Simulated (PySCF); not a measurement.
## Run report: C₃H₇OPSi, core-level calculation

C₃H₇OPSi, SMILES P[SiH2]C1=COC1, computed with delta-SCF UKS HF, pcX-2 on the ionised atom, pcseg-1 elsewhere, spin-free X2C (PySCF 2.14.0).

Figures and captions count atoms from 1; the log counts them from 0 in places.

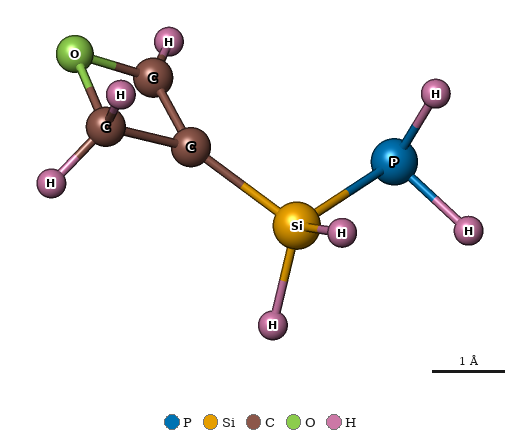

**Figure 1.** The structure as given in the input (ball-and-stick view, seen at a tilt). Bond lengths as drawn: C–C 1.35 to 1.52 Å, C–H 1.09 to 1.10 Å, C–O 1.36 to 1.45 Å, C–Si 1.84 Å, H–P 1.43 Å, H–Si 1.50 Å and P–Si 2.27 Å.

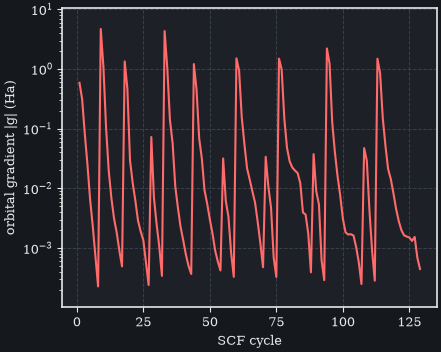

**Figure 2.** Convergence of the self-consistent field: orbital gradient |g| against the SCF cycle. All cycles printed in the log are drawn one after another.

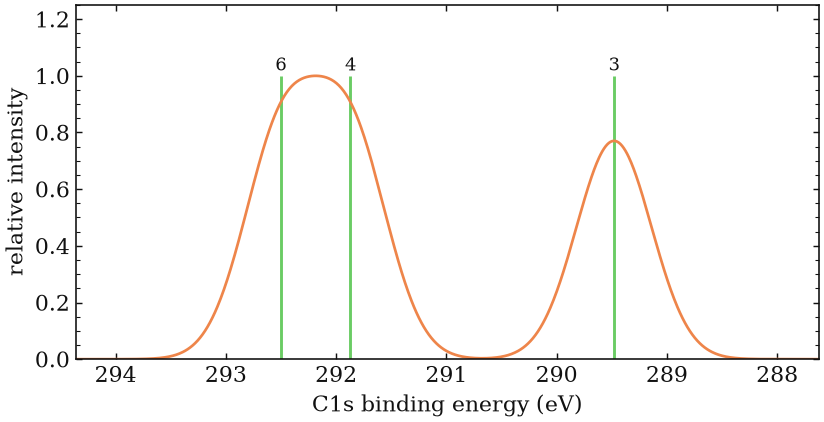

**Figure 3.** C1s binding energies by ΔSCF of the atoms computed, labelled by atom number, with a Gaussian envelope of 0.8 eV full width. They run from 289.48 eV (atom 3) to 292.50 eV (atom 6).

The input and output of the run follow.

### Input
```
{"job": {"kind": "xps", "xc": "HF"}, "charge": 0, "multiplicity": 1}
P      2.534440     0.627404    -0.570275
Si     0.979116    -0.855079     0.148724
C     -0.653603    -0.053481    -0.141499
C     -1.105766     1.003728    -0.854154
O     -2.428094     0.954245    -0.547811
C     -2.104909    -0.205873     0.266186
H      2.533342     1.373821     0.647778
H      3.645161    -0.185661    -0.187168
H      1.156442    -2.109867    -0.650067
H      1.127522    -1.225330     1.591851
H     -0.709088     1.773408    -1.523101
H     -2.350678    -0.018311     1.322786
H     -2.636786    -1.095803    -0.104156
```

The first line tells a small driver script what to run in PySCF; the rest is the geometry in Å.

Run as:
```bash
OMP_NUM_THREADS=1 python <driver script> task.json out
```

### The program's output
```
ground state, core basis on atom 0 (P), 169 functions
  cycle   1  E = -823.42766779  |g| = 5.88e-01
  cycle   2  E = -823.51488490  |g| = 3.13e-01
  cycle   3  E = -823.53491561  |g| = 8.19e-02
  cycle   4  E = -823.53708777  |g| = 2.50e-02
  cycle   5  E = -823.53730190  |g| = 6.52e-03
  cycle   6  E = -823.53732418  |g| = 2.31e-03
  cycle   7  E = -823.53732749  |g| = 7.17e-04
  cycle   8  E = -823.53732780  |g| = 2.28e-04
  E(ground) = -823.53732780 Eh
hole in P 1s of atom 0
  cycle   1  E = -743.37839883  |g| = 4.68e+00
  cycle   2  E = -744.37474524  |g| = 1.08e+00
[... 109 cycles left out ...]
  cycle   8  E = -812.69799439  |g| = 4.57e-03
  cycle   9  E = -812.69807049  |g| = 2.85e-03
  cycle  10  E = -812.69810408  |g| = 2.00e-03
  cycle  11  E = -812.69812490  |g| = 1.64e-03
  cycle  12  E = -812.69813738  |g| = 1.56e-03
  cycle  13  E = -812.69815283  |g| = 1.51e-03
  cycle  14  E = -812.69820642  |g| = 1.32e-03
  cycle  15  E = -812.69831936  |g| = 1.54e-03
  cycle  16  E = -812.69831937  |g| = 6.90e-04
  cycle  17  E = -812.69832083  |g| = 4.47e-04
  E(ion) = -812.69832083 Eh   <S^2> = 0.8640   hole on atom = 1.000   binding energy = 292.502 eV
```

### Results in brief

| quantity | value |
| --- | --- |
| outcome | converged |
| hardware | 1 CPU thread, shared host |
| wall time | 56 s |
| peak memory | 0.67 GiB |

### Notes

The core-hole state is spin-contaminated.

Hardware used: one thread of Arm Neoverse V1. The machine was shared with other jobs.
